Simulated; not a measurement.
# Metal on semiconductor: SiC/ZrN, part 3 of 6

Wanted: barrier heights, local density of states and T(E) for SiC/ZrN. The semiconductor is SiC zinc blende(111), undoped, with its far face capped by hydrogen, and the metal is ZrN rock salt(111), with SiC wurtzite(0001) between them (whole bilayers). After relaxation the nearest pair at the metal is N–Si at 1.75 Å, along the normal. The common net has a side of 3.097 Å, which strains the semiconductor by +0.0 %, the layer between by +0.2 % and the metal by -4.8 %, against typed lattice constants near PBE's. The first steps treat the bulk crystals alone.

PBE DFT, plane waves, PAW files (the session's first sound run).

So far. Step 2 (The strained electrode, electrode SiC zinc blende(111)): Little changed from the start: no atom moved by 0.005 Å and no cell edge by 0.1 %.

## 4. Relaxation

System of this step: SiC/ZrN. The cell holds 20 atoms: 7 C, 7 Si, 3 N, 2 Zr and 1 H. Its edges and angles: a = 3.097 Å, b = 3.097 Å, c = 39.185 Å, α = 90.0°, β = 90.0°, γ = 120.0°. Vacuum lies along c.

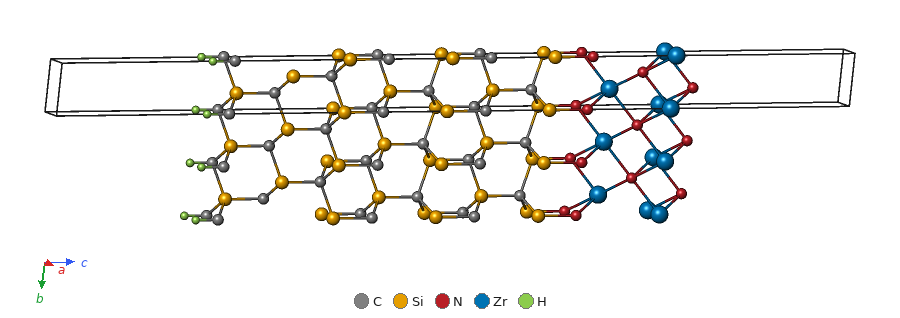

The cell of this step (carbon grey, silicon orange, nitrogen red, zirconium blue, hydrogen green). 1×3×1 cells are drawn. Some periodic images of atoms are drawn too.

The bonds at the contact set its dipole, and with it the barrier heights, so the interface is relaxed first in a short slab. The dipole correction removes the field between the unlike outer faces.

input.yaml reads:

```yaml
crystal:
  lattice:
    - [3.097, 0.0, 0.0]
    - [-1.5485, 2.6820806755, 0.0]
    - [0.0, 0.0, 39.1851048545]
  atoms:
    - { symbol: C, position: [0.0, 0.0, 0.2041592087] }
    - { symbol: Si, position: [0.33333333, 0.66666667, 0.2202933187] }
    - { symbol: C, position: [0.33333333, 0.66666667, 0.2686956487] }
    - { symbol: Si, position: [0.66666667, 0.33333333, 0.2848297586] }
    - { symbol: C, position: [0.66666667, 0.33333333, 0.3332320886] }
    - { symbol: Si, position: [0.0, 0.0, 0.3493661986] }
    - { symbol: C, position: [0.0, 0.0, 0.3983644087] }
    - { symbol: Si, position: [0.33333333, 0.66666667, 0.4142536377] }
    - { symbol: C, position: [0.33333333, 0.66666667, 0.4629547704] }
    - { symbol: Si, position: [0.0, 0.0, 0.4788439994] }
    - { symbol: C, position: [0.0, 0.0, 0.5275451322] }
    - { symbol: Si, position: [0.33333333, 0.66666667, 0.5434343611] }
    - { symbol: C, position: [0.33333333, 0.66666667, 0.5921354939] }
    - { symbol: Si, position: [0.0, 0.0, 0.6080247229] }
    - { symbol: "N", position: [0.0, 0.0, 0.6557469379] }
    - { symbol: Zr, position: [0.33333333, 0.66666667, 0.6907704013] }
    - { symbol: "N", position: [0.66666667, 0.33333333, 0.7257938646] }
    - { symbol: Zr, position: [0.0, 0.0, 0.760817328] }
    - { symbol: "N", position: [0.33333333, 0.66666667, 0.7958407913] }
    - { symbol: H, position: [0.0, 0.0, 0.1760873175] }
kpoints:
  mp_grid: { grid: [8, 8, 1] }
scf:
  occupations: { method: fermi_dirac, width: 0.1 }
  max_iter: 150
hamiltonian:
  xc: pbe
efield:
  axis: 3
  dipole_correction: true
relax:
  f_tol: 0.04
  max_steps: 60
output:
  forces: true
```

The run is started by

```bash
> dft run input.yaml --threads 4 --pin off --max-ram 16384MiB --backend cpu --events-out ev --progress --plain --runs-dir out
```

Numbers of over 12 decimals in the logs are rounded to 6 here.

What it wrote:

```text
[...]
Crystal: 20 atoms, lattice volume = 325.487 Å³
Basis set: ecut = 420 eV, 6311 PW (Γ), exchange–correlation on 48×48×540 points (8 copies of the dense FFT grid, shifted against one another)
Bands: 68, of which v1, the nominal top of the filled ones, is band 48 counted from 1 (47 counted from 0)
Symmetry: 6 space group operations
[...]
k-points: 10 of 64 (time reversal used)
[...]
SCF iter   1: F=—  HF=-15750.351683 eV  |F-HF|=—  |Δ(HF+E_count)|=         —  Δρ=1.02e-2  dr2=5.92e0  ethr=1.77e-3  p=-0.201 e·Å  D=-1.12e-1 V/Å  ΔV_dip=4.39 eV  dr2_dipole=2.52e0  V_vac-E_F(+/−)=8.11/3.74 eV  ⟨swp⟩=8.4  Hψ=3794  notcnv=0  defer=62
efield: sawtooth ramp at fractional position 0.9360 (placed from the atoms, in the widest stretch of the axis that holds none; the zero of the levels goes with the place), width 0.1000; the density the first Hamiltonian is built on has a dipole p = -0.201 e·Å; the dipole correction subtracts the counter field D = -1.12e-1 V/Å, which shifts the + side's vacuum level by +4.39 eV against the − side's; the planar-averaged density in the ramp window peaks in size at 1.3e-4 e/Å³
[...]
SCF iter   2: F=—  HF=-15750.460707 eV  |F-HF|=—  |Δ(HF+E_count)|=   1.09e-1  Δρ=1.10e-2  dr2=8.79e0  ethr=1.77e-3  p=-0.106 e·Å  D=-5.91e-2 V/Å  ΔV_dip=2.31 eV  dr2_dipole=1.06e1  V_vac-E_F(+/−)=7.82/5.51 eV  ⟨swp⟩=2.6  Hψ=1027  notcnv=0  defer=111  recentre
[...]
SCF iter  11: F=-15750.155765 eV  HF=-15750.155776 eV  |F-HF|=1.09e-5  |Δ(HF+E_count)|=   1.25e-5  Δρ=3.83e-5  dr2=1.16e-5  ethr=4.17e-8  p=-0.249 e·Å  D=-1.38e-1 V/Å  ΔV_dip=5.42 eV  dr2_dipole=6.62e-6  V_vac-E_F(+/−)=8.04/2.62 eV  ⟨swp⟩=5.5  Hψ=2422  notcnv=0
SCF 1 converged in 11 iterations: F = -15750.155765 eV  dr2 = 1.16e-5
[...]
relax step   1: F+E_penalty+E_count = -15750.15576468 eV  Δ(F+E_penalty+E_count) = +0.000e0 eV  max|allowed force component| = 5.824e0 eV/Å  Δτ_max = 0.0000 Å  (11 SCF iters, dr2 threshold 4.00e-5 eV, accepted)
[...]
SCF iter   1: F=—  HF=-15752.141631 eV  |F-HF|=—  |Δ(HF+E_count)|=         —  Δρ=2.09e-2  dr2=3.32e0  ethr=3.10e-3  p=-0.249 e·Å  D=-1.38e-1 V/Å  ΔV_dip=5.42 eV  dr2_dipole=3.32e-1  V_vac-E_F(+/−)=8.50/3.08 eV  ⟨swp⟩=5.1  Hψ=2306  notcnv=0  defer=58
efield: sawtooth ramp at fractional position 0.9360 (handed on by an earlier solve), width 0.1000; the density the first Hamiltonian is built on has a dipole p = -0.249 e·Å; the dipole correction subtracts the counter field D = -1.38e-1 V/Å, which shifts the + side's vacuum level by +5.42 eV against the − side's; the planar-averaged density in the ramp window peaks in size at 3.1e-6 e/Å³
[...]
SCF iter   2: F=—  HF=-15753.473829 eV  |F-HF|=—  |Δ(HF+E_count)|=    1.33e0  Δρ=5.18e-2  dr2=1.52e2  ethr=3.10e-3  p=-0.390 e·Å  D=-2.17e-1 V/Å  ΔV_dip=8.50 eV  dr2_dipole=1.28e2  V_vac-E_F(+/−)=9.24/0.74 eV  ⟨swp⟩=2.9  Hψ=1200  notcnv=0  defer=97  recentre
[...]
SCF iter  18: F=-15751.676028 eV  HF=-15751.676094 eV  |F-HF|=6.62e-5  |Δ(HF+E_count)|=   3.75e-5  Δρ=1.48e-5  dr2=3.62e-5  ethr=1.04e-7  p=-0.252 e·Å  D=-1.40e-1 V/Å  ΔV_dip=5.49 eV  dr2_dipole=3.03e-5  V_vac-E_F(+/−)=7.95/2.46 eV  ⟨swp⟩=4.0  Hψ=2462  notcnv=0
SCF 2 converged in 18 iterations: F = -15751.676028 eV  dr2 = 3.62e-5
relax step   2: F+E_penalty+E_count = -15751.67602755 eV  Δ(F+E_penalty+E_count) = -1.520e0 eV  max|allowed force component| = 2.230e0 eV/Å  Δτ_max = 0.1944 Å  (18 SCF iters, dr2 threshold 1.00e-4 eV, accepted)
[...]
SCF iter   8: F=-15752.048349 eV  HF=-15752.048407 eV  |F-HF|=5.78e-5  |Δ(HF+E_count)|=   3.40e-5  Δρ=6.20e-5  dr2=4.60e-5  ethr=1.04e-7  p=-0.189 e·Å  D=-1.05e-1 V/Å  ΔV_dip=4.12 eV  dr2_dipole=1.84e-5  V_vac-E_F(+/−)=7.06/2.94 eV  ⟨swp⟩=3.8  Hψ=2872  notcnv=0
SCF 3 converged in 8 iterations: F = -15752.048349 eV  dr2 = 4.60e-5
relax step   3: F+E_penalty+E_count = -15752.04834870 eV  Δ(F+E_penalty+E_count) = -3.723e-1 eV  max|allowed force component| = 9.098e-1 eV/Å  Δτ_max = 0.1945 Å  (8 SCF iters, dr2 threshold 1.00e-4 eV, accepted)
[...]
relax step   4: F+E_penalty+E_count = -15752.10610513 eV  Δ(F+E_penalty+E_count) = -5.776e-2 eV  max|allowed force component| = 5.242e-1 eV/Å  Δτ_max = 0.1154 Å  (7 SCF iters, dr2 threshold 1.00e-4 eV, accepted)
[...]
relax step   5: F+E_penalty+E_count = -15752.11086831 eV  Δ(F+E_penalty+E_count) = -4.763e-3 eV  max|allowed force component| = 1.206e-1 eV/Å  Δτ_max = 0.0403 Å  (6 SCF iters, dr2 threshold 4.57e-5 eV, accepted)
[...]
relax step   6: F+E_penalty+E_count = -15752.11209781 eV  Δ(F+E_penalty+E_count) = -1.230e-3 eV  max|allowed force component| = 6.911e-2 eV/Å  Δτ_max = 0.0183 Å  (8 SCF iters, accepted)
SCF iter   1: F=—  HF=-15752.112625 eV  |F-HF|=—  |Δ(HF+E_count)|=         —  Δρ=3.96e-4  dr2=9.82e-4  ethr=9.04e-6  p=-0.192 e·Å  D=-1.07e-1 V/Å  ΔV_dip=4.18 eV  dr2_dipole=2.80e-5  V_vac-E_F(+/−)=7.21/3.04 eV  ⟨swp⟩=2.0  Hψ=1203  notcnv=0  defer=98
[...]
SCF iter   7: F=-15752.112388 eV  HF=-15752.112388 eV  |F-HF|=3.52e-9  |Δ(HF+E_count)|=   2.45e-9  Δρ=1.84e-6  dr2=1.28e-8  ethr=1.04e-10  p=-0.190 e·Å  D=-1.06e-1 V/Å  ΔV_dip=4.14 eV  dr2_dipole=3.14e-10  V_vac-E_F(+/−)=7.21/3.06 eV  ⟨swp⟩=5.0  Hψ=2507  notcnv=0
SCF 7 converged in 7 iterations: F = -15752.112388 eV  dr2 = 1.28e-8
relax step   7: F+E_penalty+E_count = -15752.11238820 eV  Δ(F+E_penalty+E_count) = -2.904e-4 eV  max|allowed force component| = 3.149e-2 eV/Å  Δτ_max = 0.0049 Å  (7 SCF iters, accepted)
NSCF: frozen V_eff on 10 k-points
the band table was solved once a step of the walk had ended and its energy, with any forces and stress, was formed, with the checks that follow a solve (4548 applications of the Hamiltonian). They found nothing against the state; the energy, forces and stress were not computed again (output.eigenvalues in the input reference)
SCF converged after 7 iterations
Free energy (F): -15752.112388 eV
[...]
Internal energy: -15752.111335 eV  (E = F + TS)
E sigma→0 (E₀):  -15752.111861 eV
Entropy (-TS):   -0.001054 eV (-0.053 meV/atom)
Fermi energy:    5.282474 eV
Dipole field:    D = -0.105721 V/Å  (p = -0.190166 e·Å, saw-weighted, corrected)
Work function:   Φ+ = 7.2053 eV   Φ− = 3.0625 eV
Levels:          The Fermi level and band energies are counted from a zero that moves with the ramp; work functions are not
[...]
--- Forces (eV/Å), atoms counted from 1 ---
  atom   1  C     -0.00000000     0.00000000    -0.00033461
  atom   2  Si     0.00000000    -0.00000000    -0.00004843
  atom   3  C     -0.00000000     0.00000000     0.00041204
  atom   4  Si     0.00000000    -0.00000000    -0.00075524
  atom   5  C     -0.00000000     0.00000000     0.00074253
  atom   6  Si     0.00000000    -0.00000000    -0.00088172
  atom   7  C     -0.00000000     0.00000000     0.00125779
  atom   8  Si     0.00000000    -0.00000000    -0.00120193
  atom   9  C      0.00000000    -0.00000000     0.00097326
  atom  10  Si    -0.00000000     0.00000000    -0.00094199
  atom  11  C      0.00000000     0.00000000     0.00207077
  atom  12  Si     0.00000000    -0.00000000     0.00077369
  atom  13  C      0.00000000    -0.00000000     0.01057549
  atom  14  Si    -0.00000000     0.00000000    -0.03149141
  atom  15  N      0.00000000    -0.00000000    -0.00219396
  atom  16  Zr     0.00000000    -0.00000000     0.02673227
  atom  17  N     -0.00000000     0.00000000    -0.00365804
  atom  18  Zr    -0.00000000     0.00000000    -0.00199464
  atom  19  N      0.00000000    -0.00000000    -0.00008052
  atom  20  H      0.00000000    -0.00000000     0.00006109
  max |Σ_I F_I| component: 1.64e-5 eV/Å
--- Band table (eV; the first three rows and the last of 10) ---
  k-point 0: bands = [... 44 lower, 4.3562, 4.3562, 4.6170, 4.6170, 7.5259, 7.5259, 7.6262, 7.6674, ... 16 higher]
  k-point 1: bands = [... 44 lower, 3.9982, 4.0498, 4.1544, 4.4136, 7.1774, 7.8981, 7.9826, 8.0055, ... 16 higher]
  k-point 2: bands = [... 44 lower, 3.6038, 3.7654, 3.9496, 4.0330, 6.4371, 8.0247, 8.2819, 8.4652, ... 16 higher]
  k-point 9: bands = [... 44 lower, 2.7799, 3.4456, 4.3596, 4.6167, 7.3246, 7.7391, 8.1598, 8.4702, ... 16 higher]
--- Relaxed structure (7 steps of the walk, 7 accepted, 0 SCFs on fresh bases) ---
  F+E_penalty+E_count = -15752.11238820 eV   max|allowed force component| = 3.149e-2 eV/Å
  atoms:
    - { symbol: C, position: [-8.196715869575472e-17, 5.1347814826874926e-17, 0.206935] }
    - { symbol: Si, position: [0.333333, 0.666667, 0.222149] }
    - { symbol: C, position: [0.333333, 0.666667, 0.270519] }
    - { symbol: Si, position: [0.666667, 0.333333, 0.286683] }
    - { symbol: C, position: [0.666667, 0.333333, 0.335073] }
    - { symbol: Si, position: [-8.24095984045281e-17, 5.134781482687491e-17, 0.351197] }
    - { symbol: C, position: [-8.269636983812747e-17, 5.1347814826874913e-17, 0.399582] }
    - { symbol: Si, position: [0.333333, 0.666667, 0.415832] }
    - { symbol: C, position: [0.333333, 0.666667, 0.464346] }
    - { symbol: Si, position: [-8.246014881833664e-17, 5.134781482687491e-17, 0.480567] }
    - { symbol: C, position: [-8.255219305703466e-17, 5.1347814826874895e-17, 0.529071] }
    - { symbol: Si, position: [0.333333, 0.666667, 0.545331] }
    - { symbol: C, position: [0.333333, 0.666667, 0.593881] }
    - { symbol: Si, position: [-8.237906631928587e-17, 5.1347814826874944e-17, 0.609920] }
    - { symbol: N, position: [-8.383006764777082e-17, 5.134781482687408e-17, 0.654544] }
    - { symbol: Zr, position: [0.333333, 0.666667, 0.685514] }
    - { symbol: N, position: [0.666667, 0.333333, 0.717551] }
    - { symbol: Zr, position: [-8.344045028561998e-17, 5.1347814826881027e-17, 0.760446] }
    - { symbol: N, position: [0.333333, 0.666667, 0.783338] }
    - { symbol: H, position: [-8.20390985195697e-17, 5.134781482687493e-17, 0.178709] }
```

Wall time 37 s (4 threads of Arm Neoverse V2, shared host); peak memory 0.88 GiB.

Step by step:

| step | energy less that of the first step (eV) | largest force component (eV/Å) |
| --- | --- | --- |
| 1 | 0.0000 | 5.8241 |
| 2 | -1.5203 | 2.2300 |
| 3 | -1.8926 | 0.9098 |
| 4 | -1.9503 | 0.5242 |
| 5 | -1.9551 | 0.1206 |
| 6 | -1.9563 | 0.0691 |
| 7 | -1.9566 | 0.0315 |

The run keeps the 6 symmetry operations that it works with, so distortions that break them were not tested.

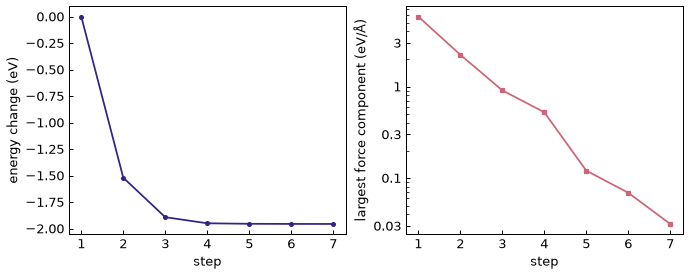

Energy and largest force along the relaxation.

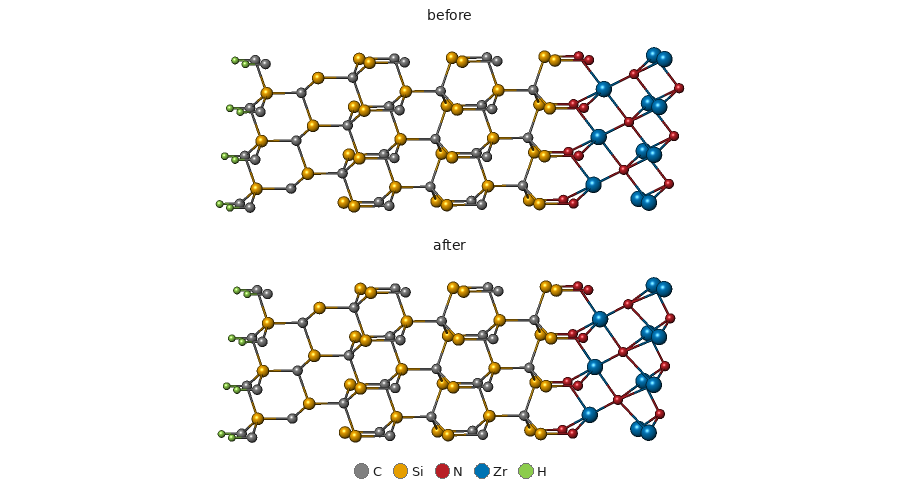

Before and after, at one scale.

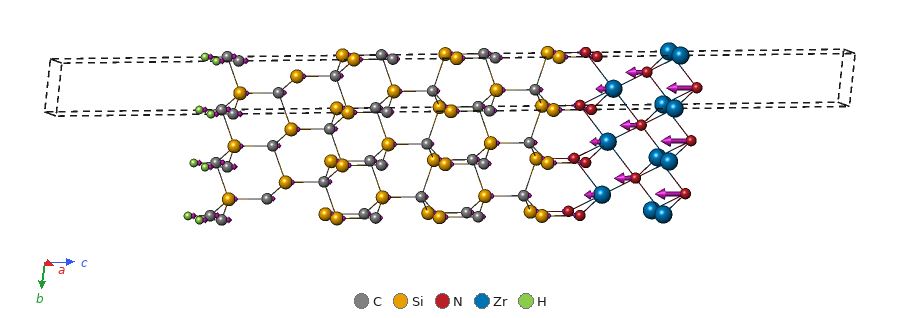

Displacements in the relaxation, exaggerated; the longest in the cell stands for 0.49 Å. 1×3×1 cells are drawn. Some periodic images of atoms are drawn too.

The atoms that moved most (Å):

| atom | dx | dy | dz | length |
| --- | --- | --- | --- | --- |
| N19 | 0.000 | 0.000 | -0.490 | 0.490 |
| N17 | 0.000 | 0.000 | -0.323 | 0.323 |
| Zr16 | 0.000 | 0.000 | -0.206 | 0.206 |
| C1 | 0.000 | 0.000 | 0.109 | 0.109 |
| H20 | 0.000 | 0.000 | 0.103 | 0.103 |
| Si12 | 0.000 | 0.000 | 0.074 | 0.074 |
| Si14 | 0.000 | 0.000 | 0.074 | 0.074 |
| Si2 | 0.000 | 0.000 | 0.073 | 0.073 |

Numbers from this step:

* free energy: -15752.1124 eV
* Fermi energy: 5.282 eV
* work function, upper face: 7.205 eV
* work function, lower face: 3.062 eV
* dipole moment: -0.1902 e·Å
* dipole field: -0.1057 V/Å

The largest force component on a free atom ends at 0.031 eV/Å. The work functions of the outer faces are 3.06 and 7.21 eV.

[end of part 3 of 6]

[Logs are printed without paths, hosts, clocks, repeated set-up lines and the standing remarks that a program may print on its own settings, such as how far it seeks lower states.]

[Hosts, paths, dates, database ids (printed as entryN), source tags and the programs' standing remarks are cut or masked in the printed files.]
